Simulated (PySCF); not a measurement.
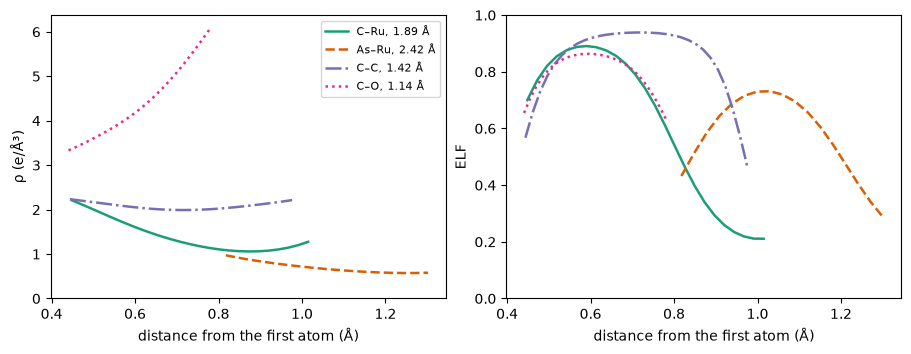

C$_{7}$H$_{8}$AsO$_{2}$Ru (SMILES [O+]#[C-]->[Ru+2]1234(<-[AsH3])(<-[C-]#[O+])<-[cH]5[cH]->1[cH]->2[cH-]->3[cH]->45) (charge +1). Electron density and ELF along straight lines between neighbouring atoms. The curves leave out the atomic cores.

Geometry: PBE0-D3(BJ)/def2-SVP; core potentials replace the inner electrons of Ru.

Computed with CAM-B3LYP/def2-SVPD, SCF density, gas phase, scalar-relativistic core potentials on the heavy atoms (PySCF).

```xyz
19

Ru    0.1462    0.3181   -0.3098
C    -0.0431    1.2991    1.6659
C     1.1570    0.5360    1.6534
C     0.8130   -0.8429    1.4772
C    -0.6124   -0.9206    1.4097
C    -1.1470    0.3909    1.5151
H    -0.1133    2.3776    1.8047
H     2.1654    0.9344    1.7666
H     1.5059   -1.6830    1.4666
H    -1.1956   -1.8366    1.3078
H    -2.2036    0.6557    1.5240
C     1.7493    0.5426   -1.2813
O     2.7397    0.6880   -1.8221
C    -0.6938    1.7067   -1.2792
O    -1.2067    2.5708   -1.8119
As   -0.6171   -1.3299   -1.9124
H     0.0173   -2.6931   -1.8408
H    -0.4479   -1.0217   -3.3749
H    -2.0762   -1.6987   -1.8740
```

**Compare the contacts.**

C–Ru (1.89 Å): ρ is about 1.1 e/Å³ halfway; the ELF peaks at about 0.90 in the valence shell of C, 0.6 Å from its nucleus, and is about 0.25 at the midpoint.
As–Ru (2.42 Å): ρ at the midpoint is about 0.58 e/Å³; the ELF peaks at about 0.75 between the atoms.
C–C (1.42 Å): ρ is about 2 e/Å³ halfway; the ELF peaks at about 0.95 between the atoms, as expected for a covalent bond.
C–O (1.14 Å): the density is about 4 e/Å³ at the midpoint; the ELF peaks at about 0.85 between the atoms: a multiple bond.

The TDDFT CAM-B3LYP/def2-SVPD run behind this (19 atoms in its input) needed 9 min of wall time on one thread of Intel Xeon at 2.5 GHz, with a peak memory of 2 GiB. The host was shared, so the time is rough.
